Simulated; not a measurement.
**C3H8GeO2 (SMILES CC(C)[O][Ge][OH]): density, localisation and related maps**

The calculation's input:

```
crystal:
  periodic: [false, false, false]
  atoms:
    - {symbol: C, position_ang: [-0.082500, -1.316549, 0.316804]}
    - {symbol: C, position_ang: [0.198497, 0.109707, -0.118511]}
    - {symbol: C, position_ang: [1.371706, 0.196140, -1.072714]}
    - {symbol: O, position_ang: [-0.937100, 0.650667, -0.765523]}
    - {symbol: Ge, position_ang: [-2.353094, 1.492843, -0.071496]}
    - {symbol: O, position_ang: [-1.997996, 1.469364, 1.683940]}
    - {symbol: H, position_ang: [-0.922401, -1.356763, 1.014687]}
    - {symbol: H, position_ang: [-0.334496, -1.927011, -0.553544]}
    - {symbol: H, position_ang: [0.790893, -1.754111, 0.806579]}
    - {symbol: H, position_ang: [0.444275, 0.711236, 0.772036]}
    - {symbol: H, position_ang: [2.281817, -0.187626, -0.605327]}
    - {symbol: H, position_ang: [1.166108, -0.391253, -1.970651]}
    - {symbol: H, position_ang: [1.544433, 1.230906, -1.372911]}
    - {symbol: H, position_ang: [-1.183144, 1.043248, 1.965432]}
basis:
  gaussian: {orbitals: def2-TZVPP}
hamiltonian: {xc: pbe0, dispersion: d4}
output: {orbitals: {seedname: orbitals}}
```

Launched as:

```sh
dft run in.yaml --threads 4 --pin off --events-out ev --progress --plain --max-ram 11315MiB
```

Geometry: PBE0-D4/def2-TZVP.

Computed with RKS PBE0-D4/def2-TZVPP.

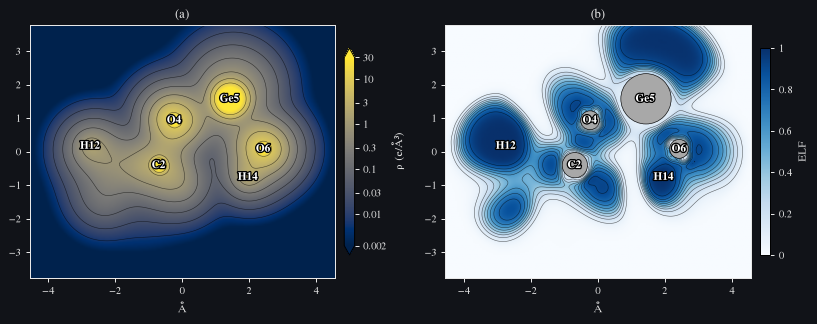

Figure 1. (a) electron density; (b) ELF on the plane of atoms O4, Ge5 and O6. Grey discs cover the atomic cores in the ELF map.

Read the bonding off the picture.

The plane passes through C, O, Ge and H nuclei.
C–O (1.41 Å): ρ is about 2 e/Å³ halfway, with its minimum of 1.7 e/Å³ about 0.5 Å from C; the ELF peaks at about 0.85 between the atoms; a shared but strongly polarised pair.
Ge–O (1.79 Å): ρ is about 0.94 e/Å³ halfway; the ELF peaks at about 0.85 in the valence shell of O, 0.6 Å from its nucleus, and is about 0.30 at the midpoint.
O–H (0.96 Å): the density is about 3.8 e/Å³ at the midpoint; the ELF climbs to about 1 towards the hydrogen, as it does in any bond to H: an ordinary covalent bond to hydrogen.
The ELF also peaks beside O6 and O4, away from the bonds: lone-pair regions.

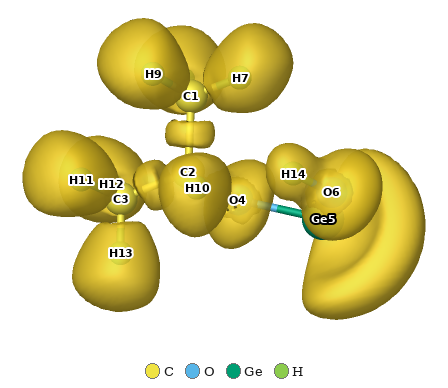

Figure 2. Isosurface of the electron localisation function at 0.75 (yellow), seen at a tilt. Only the valence region is drawn (cores and ρ < 0.01 e/Å³ removed).

What do the ELF domains correspond to?

At this value the surface marks out two regions between bonded C–C atoms (shared pairs), seven regions around hydrogen nuclei, one region on O in which the atom's valence shell and bonds are merged, one lobe on Ge, pointing away from the bonds (lone pairs) and one joined region spread over several atoms (H, O), in which their bonds and any lone pairs are merged.


 C–C (1.51 Å): the ELF peaks at about 0.95 between the atoms, as expected for localised, covalent bonding.

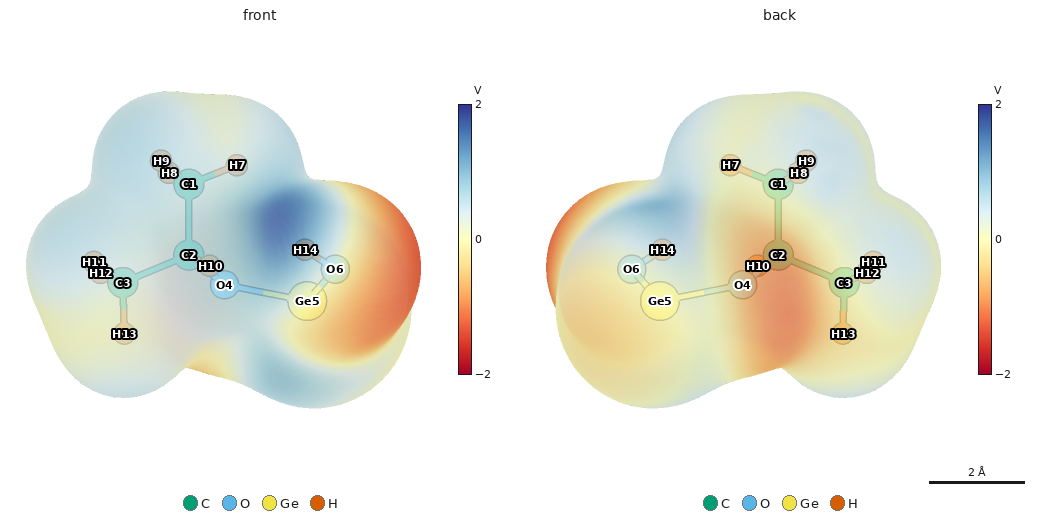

Figure 3. The electrostatic potential painted on the density surface at 0.001 e/bohr³, seen from the front and from behind; red is negative and blue positive.

Describe the electrostatic potential map.

The most negative region (about −1.3 V) lies over O6, the most positive (about +1.6 V) over H14. O6 is a likely acceptor of a hydrogen bond.

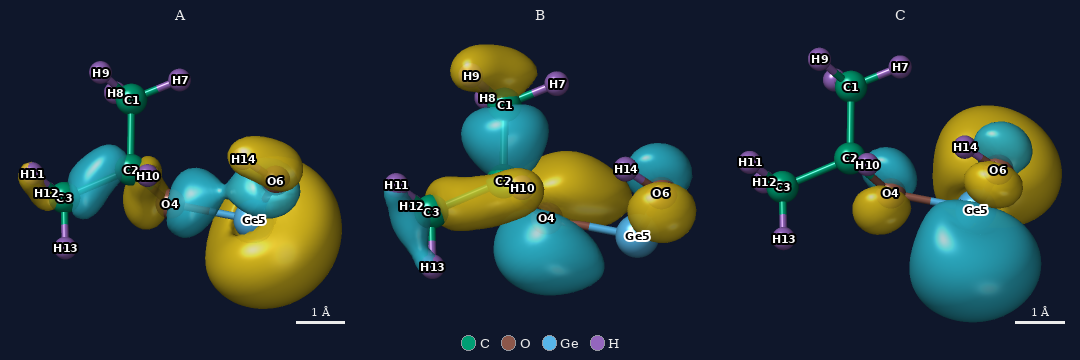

Figure 4. Three frontier orbitals at ±0.1 Å⁻³ᐟ² (yellow and cyan are the two phases), in no order.

Order the three orbitals by energy and name them.

B is the HOMO−1 (−8.23 eV). It lies mainly on O4 (about 50 %), C2 (about 10 %), C1 (about 10 %), O6 (about 10 %) and Ge5 (about 10 %). A is the HOMO (−7.72 eV). By Hirshfeld shares it lies mainly on Ge5 (about 70 %), O4 (about 10 %) and O6 (about 10 %). C is the LUMO (−1.45 eV). Its weight (Hirshfeld) is mainly on Ge5 (about 80 %), O6 (about 10 %) and O4 (about 10 %).

What is the HOMO–LUMO gap?

6.27 eV between the orbital energies.

The PBE0-D4/def2-TZVPP single point behind this (14 atoms in its input) took 6 s (wall time) on 4 threads of Arm Neoverse V1. The host was shared with other jobs. The program was a development build.
